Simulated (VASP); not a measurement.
# Ag16H2C: core-level shifts, part 2 of 3

Aim: how the core levels of Ag16H2C differ from atom to atom, with and without the screening of the hole.

VASP 6.6.1, plane waves and PAW; the level of theory is named at each step.

So far. Step 2 (Relaxation): The forces on the free atoms are under 0.05 eV/Å, while the fixed ones keep up to 0.073 eV/Å.

**3. Initial state**

Level of this step: PBE; plane waves and PAW (H, C, Ag) (VASP).

The cell without a hole gives, with ICORELEVEL = 1, the Kohn-Sham core levels of the initial state.

Input file INCAR:

```
SYSTEM = Ag16H2C
PREC = Normal
ENCUT = 400
EDIFF = 1E-05
NELM = 120
ISMEAR = 0
SIGMA = 0.1
LREAL = Auto
ALGO = Fast
GGA = PE
NBANDS = 112
LASPH = .TRUE.
LORBIT = 11
LWAVE = .FALSE.
LCHARG = .FALSE.
KPAR = 2
NCORE = 4
ICORELEVEL = 1
ISIF = 0
LVHAR = .TRUE.
```

Input file POSCAR:

```
Ag16H2C
1.0
    5.8689862838      0.0000000000      0.0000000000
    2.9344931419      5.0826912163      0.0000000000
    0.0000000000      0.0000000000     24.7580108514
H C Ag
2 1 16
Direct
    0.1565775573      0.0001228078      0.6974869481
    0.8451838562      0.0001132948      0.6975647654
    0.0001696778      0.0011713649      0.6729564979
    0.9997219661      0.0005957180      0.5911276123
    0.5002702657      0.9995235729      0.5874267925
    0.9996741147      0.5002401759      0.5938850070
    0.4999207138      0.5003424361      0.5938818183
    0.8334095484      0.3331828814      0.4955092877
    0.3318667354      0.3362564876      0.4953458575
    0.8361137900      0.8318543267      0.4943961733
    0.3320897558      0.8318345798      0.4943681394
    0.1666666670      0.1666666670      0.3997091560
    0.6666666670      0.1666666670      0.3997091560
    0.1666666670      0.6666666670      0.3997091560
    0.6666666670      0.6666666670      0.3997091560
    0.0000000000      0.0000000000      0.3029322530
    0.5000000000      0.0000000000      0.3029322530
    0.0000000000      0.5000000000      0.3029322530
    0.5000000000      0.5000000000      0.3029322530
```

Input file KPOINTS:

```
Automatic mesh
0
Gamma
4 4 1
0 0 0
```

Potentials, in the order of the species: H, C and Ag (PBE family, release 64).

The run is started by

```
$ mpirun -np 8 vasp_std
```

The log of the run:

```text
[... set-up lines as in an earlier step ...]
 entering main loop
       N       E                     dE             d eps       ncg     rms          rms(c)
DAV:   1     0.101128400152E+04    0.10113E+04   -0.73470E+04  2256   0.115E+03
DAV:   2    -0.148046487571E+02   -0.10261E+04   -0.97417E+03  2456   0.276E+02
DAV:   3    -0.610830563255E+02   -0.46278E+02   -0.45194E+02  2536   0.543E+01
DAV:   4    -0.621267507401E+02   -0.10437E+01   -0.10405E+01  2480   0.814E+00
DAV:   5    -0.621583834667E+02   -0.31633E-01   -0.31624E-01  2552   0.143E+00    0.208E+01
RMM:   6    -0.581206502886E+02    0.40377E+01   -0.20431E+01  2425   0.139E+01    0.155E+01
RMM:   7    -0.560185021539E+02    0.21021E+01   -0.35134E+00  2483   0.392E+00    0.111E+01
RMM:   8    -0.546853473979E+02    0.13332E+01   -0.11595E+00  2492   0.279E+00    0.693E+00
RMM:   9    -0.542325637492E+02    0.45278E+00   -0.42024E-01  2392   0.164E+00    0.145E+00
RMM:  10    -0.541971683117E+02    0.35395E-01   -0.57930E-02  2436   0.603E-01    0.621E-01
RMM:  11    -0.541899882127E+02    0.71801E-02   -0.95003E-03  2511   0.268E-01    0.287E-01
RMM:  12    -0.541879741315E+02    0.20141E-02   -0.32916E-03  2486   0.131E-01    0.130E-01
RMM:  13    -0.541871206476E+02    0.85348E-03   -0.22147E-03  2542   0.926E-02    0.561E-02
RMM:  14    -0.541870642108E+02    0.56437E-04   -0.24209E-04  2507   0.413E-02    0.387E-02
RMM:  15    -0.541870464978E+02    0.17713E-04   -0.29128E-04  2560   0.306E-02    0.195E-02
RMM:  16    -0.541871769490E+02   -0.13045E-03   -0.91019E-05  2127   0.167E-02    0.126E-02
RMM:  17    -0.541874207134E+02   -0.24376E-03   -0.45571E-05  1846   0.108E-02    0.823E-03
RMM:  18    -0.541875225462E+02   -0.10183E-03   -0.16957E-05  1733   0.661E-03    0.371E-03
RMM:  19    -0.541876243569E+02   -0.10181E-03   -0.12772E-05  1677   0.531E-03    0.266E-03
RMM:  20    -0.541876907423E+02   -0.66385E-04   -0.32419E-06  1154   0.306E-03    0.133E-03
RMM:  21    -0.541877381573E+02   -0.47415E-04   -0.18762E-06  1000   0.252E-03    0.988E-04
RMM:  22    -0.541877842279E+02   -0.46071E-04   -0.22278E-06   970   0.244E-03    0.598E-04
RMM:  23    -0.541877985731E+02   -0.14345E-04   -0.64930E-07   761   0.194E-03    0.324E-04
RMM:  24    -0.541878036880E+02   -0.51149E-05   -0.28481E-07   630   0.177E-03
   1 F= -.54187804E+02 E0= -.54170276E+02  d E =-.350548E-01
```

It took 34 s on 8 MPI ranks of Intel Xeon 6975P-C (Granite Rapids), shared host; peak memory 2 GiB.

OUTCAR, selected parts (step 3):

```text
The static configuration has the point symmetry C_1 .

 Found     10 irreducible k-points:

   NELECT =     182.0000    total number of electrons

 the core state eigenenergies are
   1-
   2-
   3-  1s   -265.2969
   4-  1s -25322.2790  2s  -3725.9863  2p  -3341.4907  3s   -680.8039  3p   -554.5708
       3d   -355.6657  4s    -91.8581  4p    -55.2783
   5-  1s -25321.4587  2s  -3725.1079  2p  -3340.6134  3s   -680.0208  3p   -553.7873
       3d   -354.8683  4s    -91.2793  4p    -54.7483
   6-  1s -25321.4167  2s  -3725.0562  2p  -3340.5626  3s   -679.9636  3p   -553.7301
       3d   -354.8113  4s    -91.2087  4p    -54.6748
   7-  1s -25321.4167  2s  -3725.0563  2p  -3340.5626  3s   -679.9637  3p   -553.7302
       3d   -354.8113  4s    -91.2087  4p    -54.6748
   8-  1s -25321.6183  2s  -3725.2840  2p  -3340.7891  3s   -680.1687  3p   -553.9353
       3d   -355.0204  4s    -91.3647  4p    -54.8185
   9-  1s -25321.6211  2s  -3725.2870  2p  -3340.7919  3s   -680.1752  3p   -553.9418
       3d   -355.0265  4s    -91.3785  4p    -54.8337
  10-  1s -25321.6309  2s  -3725.2995  2p  -3340.8043  3s   -680.1857  3p   -553.9522
       3d   -355.0373  4s    -91.3848  4p    -54.8390
  11-  1s -25321.6306  2s  -3725.2992  2p  -3340.8040  3s   -680.1854  3p   -553.9520
       3d   -355.0370  4s    -91.3847  4p    -54.8389
  12-  1s -25321.6070  2s  -3725.2722  2p  -3340.7771  3s   -680.1650  3p   -553.9315
       3d   -355.0157  4s    -91.3779  4p    -54.8352
  13-  1s -25321.6070  2s  -3725.2722  2p  -3340.7770  3s   -680.1649  3p   -553.9315
       3d   -355.0156  4s    -91.3778  4p    -54.8351
  14-  1s -25321.6506  2s  -3725.3171  2p  -3340.8219  3s   -680.2074  3p   -553.9739
       3d   -355.0584  4s    -91.4148  4p    -54.8708
  15-  1s -25321.6374  2s  -3725.3036  2p  -3340.8085  3s   -680.1925  3p   -553.9591
       3d   -355.0437  4s    -91.3976  4p    -54.8533
  16-  1s -25321.5590  2s  -3725.2054  2p  -3340.7119  3s   -680.0980  3p   -553.8646
       3d   -354.9477  4s    -91.3144  4p    -54.7747
  17-  1s -25321.5197  2s  -3725.1677  2p  -3340.6743  3s   -680.0576  3p   -553.8242
       3d   -354.9077  4s    -91.2688  4p    -54.7281
  18-  1s -25321.5460  2s  -3725.1928  2p  -3340.6994  3s   -680.0853  3p   -553.8519
       3d   -354.9351  4s    -91.3017  4p    -54.7622
  19-  1s -25321.5459  2s  -3725.1928  2p  -3340.6993  3s   -680.0853  3p   -553.8519
       3d   -354.9350  4s    -91.3017  4p    -54.7621

 E-fermi :   0.4490

 k-point     1 :       0.0000    0.0000    0.0000
  band No.  band energies     occupation
    ...
     84      -2.2599      2.00000
     85      -2.2375      2.00000
     86      -1.0267      2.00000
     87       0.0404      2.00000
     88       0.2974      1.96798
     89       0.6792      0.00113
     90       0.7030      0.00033
     91       0.8404      0.00000
     92       1.3988      0.00000
     93       1.4320      0.00000
    ...

 k-point     2 :       0.2500    0.0000    0.0000
  band No.  band energies     occupation
    ...
     87      -0.9906      2.00000
     88      -0.5920      2.00000
     89      -0.0028      2.00000
     90       0.2837      1.98057
     91       0.4070      1.44726
     92       0.6603      0.00280
     93       0.9200      0.00000
     94       1.1707      0.00000
     95       1.3798      0.00000
     96       1.9930      0.00000
    ...

 POSITION                                       TOTAL-FORCE (eV/Angst)
 -----------------------------------------------------------------------------------
      0.91931      0.00062     17.26839        -0.023671      0.003720     -0.032567
      4.96070      0.00058     17.27032         0.004005      0.003571     -0.019138
      0.00443      0.00595     16.66106         0.020371     -0.000312      0.036685
      5.86910      0.00303     14.63514        -0.000367     -0.003568     -0.049538
      5.86917      5.08027     14.54352        -0.000602      0.003867      0.007984
      7.33503      2.54257     14.70341         0.003420     -0.002139     -0.020360
      4.40228      2.54309     14.70333        -0.003570     -0.002364     -0.020925
      5.86899      1.69347     12.26782        -0.000106      0.003477      0.019220
      2.93446      1.70909     12.26378         0.000165     -0.014901     -0.020033
      7.34821      4.22806     12.24027        -0.013197      0.008937     -0.003835
      4.39004      4.22796     12.23957         0.012780      0.009285     -0.002214
      1.46725      0.84712      9.89600         0.043092      0.026785     -0.009496
      4.40174      0.84712      9.89600        -0.042957      0.026155     -0.009524
      2.93449      3.38846      9.89600        -0.000381     -0.055608     -0.024122
      5.86899      3.38846      9.89600         0.000701     -0.004346     -0.011593
      0.00000      0.00000      7.50000        -0.000058      0.012744      0.072324
      2.93449      0.00000      7.50000         0.000205      0.006299      0.049769
      1.46725      2.54135      7.50000        -0.002609     -0.010731      0.018577
      4.40174      2.54135      7.50000         0.002778     -0.010871      0.018786
 -----------------------------------------------------------------------------------
    total drift:                               -0.001569     -0.006695      0.032009

  FREE ENERGIE OF THE ION-ELECTRON SYSTEM (eV)
  ---------------------------------------------------
  free  energy   TOTEN  =       -54.1878036880 eV

  energy  without entropy=      -54.1527488870  energy(sigma->0) =      -54.17027629

 total charge
# of ion       s       p       d       tot
------------------------------------------
    1        0.633   0.045   0.000   0.678
    2        0.633   0.046   0.000   0.679
    3        0.868   1.518   0.000   2.387
    4        0.466   0.396   9.066   9.927
    5        0.415   0.195   9.203   9.813
    6        0.381   0.196   9.195   9.772
    7        0.381   0.196   9.195   9.772
    8        0.407   0.273   9.159   9.839
    9        0.407   0.272   9.163   9.842
   10        0.412   0.278   9.160   9.850
   11        0.412   0.277   9.161   9.850
   12        0.408   0.266   9.169   9.843
   13        0.408   0.266   9.169   9.843
   14        0.407   0.272   9.165   9.845
   15        0.409   0.270   9.165   9.844
   16        0.411   0.201   9.179   9.791
   17        0.421   0.199   9.176   9.797
   18        0.417   0.198   9.179   9.794
   19        0.417   0.198   9.179   9.794
--------------------------------------------------
tot          8.713   5.561 146.683 160.957

[... 7 parts as in an earlier step ...]

[... 5 further parts left out ...]
```

Numbers from this step:

```
Fermi energy : 0.449 eV
```

**4. Core hole, atom Ag4**

This step: final-state core hole with the electron kept at the Fermi level, PBE; plane waves and PAW (Ag, H, C, Ag) (VASP 6.6.1).

System of this step: Ag16H2C. The cell holds 19 atoms: 16 Ag, 2 H and 1 C. Cell: a = 5.869 Å, b = 5.869 Å, c = 24.758 Å, α = 90.0°, β = 90.0°, γ = 60.0°. It derives from Ag. Adsorbate: added CH2, site ontop, coverage in monolayers 0.25, cell 2x2, faces one. Vacuum lies along c.

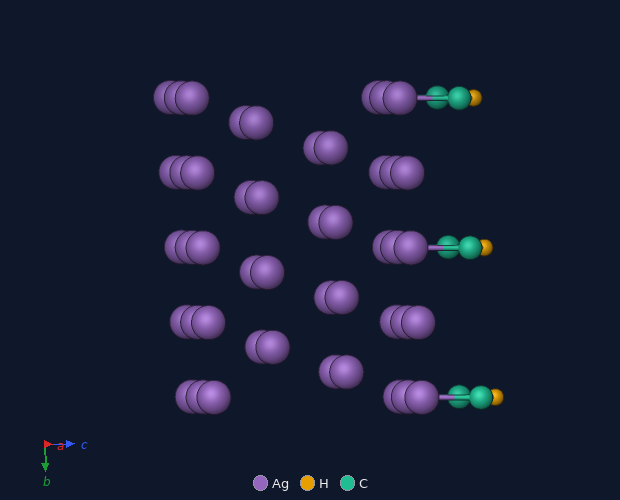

The cell of this step (silver purple, hydrogen orange, carbon teal). 1×2×1 cells are drawn. Some periodic images of atoms are drawn too.

A core electron of Ag4 (3d) is moved to the Fermi level; this atom comes first in POSCAR as a species of its own.

INCAR: that of step 3 with these lines changed.

```diff
@@ -12,3 +12,2 @@
 LASPH = .TRUE.
-LORBIT = 11
 LWAVE = .FALSE.
@@ -17,4 +16,7 @@
 NCORE = 4
-ICORELEVEL = 1
+ICORELEVEL = 2
+CLNT = 1
+CLN = 3
+CLL = 2
+CLZ = 1
 ISIF = 0
-LVHAR = .TRUE.
```

POSCAR: that of step 3 with these lines changed.

```diff
@@ -5,5 +5,6 @@
     0.0000000000      0.0000000000     24.7580108514
-H C Ag
-2 1 16
+Ag H C Ag
+1 2 1 15
 Direct
+    0.9997219661      0.0005957180      0.5911276123
     0.1565775573      0.0001228078      0.6974869481
@@ -11,3 +12,2 @@
     0.0001696778      0.0011713649      0.6729564979
-    0.9997219661      0.0005957180      0.5911276123
     0.5002702657      0.9995235729      0.5874267925
```

KPOINTS is that of step 3.

PAW data sets: Ag, H, C and Ag (PBE family, release 64).

The run is started by

```
$ mpirun -np 8 vasp_std
```

The log of the run:

```text
[banner, memory and clock lines left out]
running    8 mpi-ranks, on    1 nodes
 distrk:  each k-point on    4 cores,    2 groups
 distr:  one band on    4 cores,    1 groups

 POSCAR found type information on POSCAR AgH C Ag
 POSCAR found :  4 types and      19 ions
 LDA part: xc-table for (Slater+PW92), standard interpolation
 POSCAR, INCAR and KPOINTS ok, starting setup
 FFT: planning ... GRIDC
 FFT: planning ... GRID_SOFT
 FFT: planning ... GRID
 WAVECAR not read
 entering main loop
       N       E                     dE             d eps       ncg     rms          rms(c)
DAV:   1     0.836411964001E+03    0.83641E+03   -0.74552E+04  2280   0.115E+03
DAV:   2    -0.193079235778E+03   -0.10295E+04   -0.98430E+03  2448   0.281E+02
DAV:   3    -0.237629207799E+03   -0.44550E+02   -0.43532E+02  2576   0.539E+01
DAV:   4    -0.238672448072E+03   -0.10432E+01   -0.10399E+01  2528   0.823E+00
DAV:   5    -0.238704393314E+03   -0.31945E-01   -0.31939E-01  2648   0.142E+00    0.601E+01
RMM:   6    -0.234125456424E+03    0.45789E+01   -0.20913E+01  2442   0.141E+01    0.213E+01
RMM:   7    -0.243708544017E+03   -0.95831E+01   -0.14553E+01  2616   0.734E+00    0.219E+01
RMM:   8    -0.230586209272E+03    0.13122E+02   -0.61316E+00  2542   0.622E+00    0.585E+00
RMM:   9    -0.230197700910E+03    0.38851E+00   -0.10902E+00  2476   0.255E+00    0.347E+00
RMM:  10    -0.230051656785E+03    0.14604E+00   -0.20347E-01  2479   0.119E+00    0.777E-01
RMM:  11    -0.230035398248E+03    0.16259E-01   -0.26577E-02  2473   0.480E-01    0.506E-01
RMM:  12    -0.230034152330E+03    0.12459E-02   -0.69135E-03  2497   0.200E-01    0.383E-01
RMM:  13    -0.230032905564E+03    0.12468E-02   -0.40353E-03  2535   0.155E-01    0.138E-01
RMM:  14    -0.230032629143E+03    0.27642E-03   -0.59998E-04  2510   0.696E-02    0.632E-02
RMM:  15    -0.230032637108E+03   -0.79655E-05   -0.42240E-04  2549   0.382E-02    0.309E-02
RMM:  16    -0.230032686177E+03   -0.49069E-04   -0.46730E-05  1785   0.155E-02    0.148E-02
RMM:  17    -0.230032882257E+03   -0.19608E-03   -0.58412E-05  1891   0.143E-02    0.133E-02
RMM:  18    -0.230033037830E+03   -0.15557E-03   -0.24863E-05  1773   0.838E-03    0.544E-03
RMM:  19    -0.230033154571E+03   -0.11674E-03   -0.13807E-05  1677   0.539E-03    0.395E-03
RMM:  20    -0.230033219752E+03   -0.65182E-04   -0.63501E-06  1420   0.383E-03    0.193E-03
RMM:  21    -0.230033270050E+03   -0.50298E-04   -0.21353E-06  1050   0.278E-03    0.172E-03
RMM:  22    -0.230033303930E+03   -0.33880E-04   -0.11610E-06   954   0.239E-03    0.104E-03
RMM:  23    -0.230033324879E+03   -0.20949E-04   -0.50114E-07   726   0.193E-03    0.491E-04
RMM:  24    -0.230033333753E+03   -0.88737E-05   -0.36042E-07   664   0.186E-03
   1 F= -.23003333E+03 E0= -.23001968E+03  d E =-.273016E-01
```

Elapsed: 34 s, on 8 MPI ranks; peak memory 2 GiB; 4.4 min of CPU time.

From OUTCAR (step 4):

```text
The static configuration has the point symmetry C_1 .

 Found     10 irreducible k-points:

   NELECT =     183.0000    total number of electrons

 the core state eigenenergies are
   1-  1s -25382.3941  2s  -3782.8260  2p  -3399.2207  3s   -716.3648  3p   -590.2795
       3d   -393.9350  4s   -101.2571  4p    -63.3428
   2-
   3-
   4-  1s   -264.9587
   5-  1s -25321.6018  2s  -3725.2584  2p  -3340.7638  3s   -680.1628  3p   -553.9293
       3d   -355.0116  4s    -91.4050  4p    -54.8708
   6-  1s -25321.5619  2s  -3725.2069  2p  -3340.7130  3s   -680.1104  3p   -553.8769
       3d   -354.9587  4s    -91.3480  4p    -54.8126
   7-  1s -25321.5621  2s  -3725.2070  2p  -3340.7131  3s   -680.1104  3p   -553.8770
       3d   -354.9588  4s    -91.3481  4p    -54.8127
   8-  1s -25321.6928  2s  -3725.3614  2p  -3340.8663  3s   -680.2443  3p   -554.0109
       3d   -355.0964  4s    -91.4366  4p    -54.8895
   9-  1s -25321.5948  2s  -3725.2618  2p  -3340.7666  3s   -680.1533  3p   -553.9198
       3d   -355.0042  4s    -91.3632  4p    -54.8198
  10-  1s -25321.7006  2s  -3725.3717  2p  -3340.8763  3s   -680.2576  3p   -554.0241
       3d   -355.1094  4s    -91.4559  4p    -54.9099
  11-  1s -25321.7006  2s  -3725.3717  2p  -3340.8763  3s   -680.2576  3p   -554.0241
       3d   -355.1094  4s    -91.4559  4p    -54.9099
  12-  1s -25321.6692  2s  -3725.3343  2p  -3340.8392  3s   -680.2259  3p   -553.9924
       3d   -355.0767  4s    -91.4362  4p    -54.8930
  13-  1s -25321.6694  2s  -3725.3345  2p  -3340.8394  3s   -680.2260  3p   -553.9925
       3d   -355.0768  4s    -91.4362  4p    -54.8930
  14-  1s -25321.6456  2s  -3725.3124  2p  -3340.8171  3s   -680.2064  3p   -553.9730
       3d   -355.0571  4s    -91.4220  4p    -54.8798
  15-  1s -25321.7495  2s  -3725.4150  2p  -3340.9200  3s   -680.3004  3p   -554.0670
       3d   -355.1520  4s    -91.4977  4p    -54.9515
  16-  1s -25321.6031  2s  -3725.2498  2p  -3340.7565  3s   -680.1391  3p   -553.9057
       3d   -354.9892  4s    -91.3486  4p    -54.8074
  17-  1s -25321.5607  2s  -3725.2082  2p  -3340.7147  3s   -680.1004  3p   -553.8670
       3d   -354.9502  4s    -91.3164  4p    -54.7767
  18-  1s -25321.5997  2s  -3725.2462  2p  -3340.7528  3s   -680.1382  3p   -553.9048
       3d   -354.9880  4s    -91.3535  4p    -54.8137
  19-  1s -25321.5996  2s  -3725.2461  2p  -3340.7527  3s   -680.1381  3p   -553.9047
       3d   -354.9879  4s    -91.3534  4p    -54.8136

 E-fermi :   0.4892

 k-point     1 :       0.0000    0.0000    0.0000
  band No.  band energies     occupation
    ...
     86      -1.6699      2.00000
     87      -0.2572      2.00000
     88       0.0311      2.00000
     89       0.5071      0.80015
     90       0.5202      0.66137
     91       0.7463      0.00028
     92       1.1744      0.00000
     93       1.2003      0.00000
     94       1.3472      0.00000
     95       1.4492      0.00000
    ...

 k-point     2 :       0.2500    0.0000    0.0000
  band No.  band energies     occupation
    ...
     88      -0.9005      2.00000
     89      -0.2359      2.00000
     90       0.0883      2.00000
     91       0.3108      1.98840
     92       0.5017      0.86043
     93       0.7427      0.00034
     94       0.9285      0.00000
     95       1.2306      0.00000
     96       1.8715      0.00000
     97       2.2810      0.00000
    ...

 POSITION                                       TOTAL-FORCE (eV/Angst)
 -----------------------------------------------------------------------------------
      5.86910      0.00303     14.63514        -0.004332     -0.005327     -1.165830
      0.91931      0.00062     17.26839        -0.042247      0.004171     -0.025762
      4.96070      0.00058     17.27032         0.022469      0.004060     -0.012192
      0.00443      0.00595     16.66106         0.023703     -0.007294      1.294328
      5.86917      5.08027     14.54352         0.000347     -0.001444     -0.026483
      7.33503      2.54257     14.70341        -0.007003      0.006823     -0.021430
      4.40228      2.54309     14.70333         0.006606      0.005750     -0.021894
      5.86899      1.69347     12.26782         0.000200      0.042344     -0.025616
      2.93446      1.70909     12.26378        -0.000034      0.011519      0.001261
      7.34821      4.22806     12.24027        -0.016811     -0.015400     -0.030885
      4.39004      4.22796     12.23957         0.016251     -0.014909     -0.029160
      1.46725      0.84712      9.89600         0.029687      0.004026      0.025991
      4.40174      0.84712      9.89600        -0.029484      0.003642      0.026082
      2.93449      3.38846      9.89600        -0.000420     -0.034636      0.005194
      5.86899      3.38846      9.89600         0.000718      0.002970      0.006684
      0.00000      0.00000      7.50000         0.000109      0.002454      0.023641
      2.93449      0.00000      7.50000         0.000058      0.007893     -0.004239
      1.46725      2.54135      7.50000         0.006202     -0.008275     -0.009884
      4.40174      2.54135      7.50000        -0.006021     -0.008366     -0.009807
 -----------------------------------------------------------------------------------
    total drift:                               -0.001629     -0.004179      0.032134

  FREE ENERGIE OF THE ION-ELECTRON SYSTEM (eV)
  ---------------------------------------------------
  free  energy   TOTEN  =      -230.0333337527 eV

  energy  without entropy=     -230.0060321450  energy(sigma->0) =     -230.01968295

[... 7 parts as in an earlier step ...]

[... 5 further parts left out ...]
```

This run has no spin polarisation.

Numbers from this step:

* free energy (TOTEN): -230.0333 eV
* energy at zero smearing: -230.0197 eV
* Fermi energy: 0.4892 eV

This is the reference for holes on Ag.

(Continued in part 3 of 3.)

[Lines on the potential files, build, host, timing and source positions are cut from VASP's logs without a mark.]

[Logs are printed without paths, hosts, clocks, repeated set-up lines and the standing remarks that a program may print on its own settings, such as how far it seeks lower states.]

[Hosts, paths, dates, database ids (printed as entryN), source tags and the programs' standing remarks are cut or masked in the printed files.]
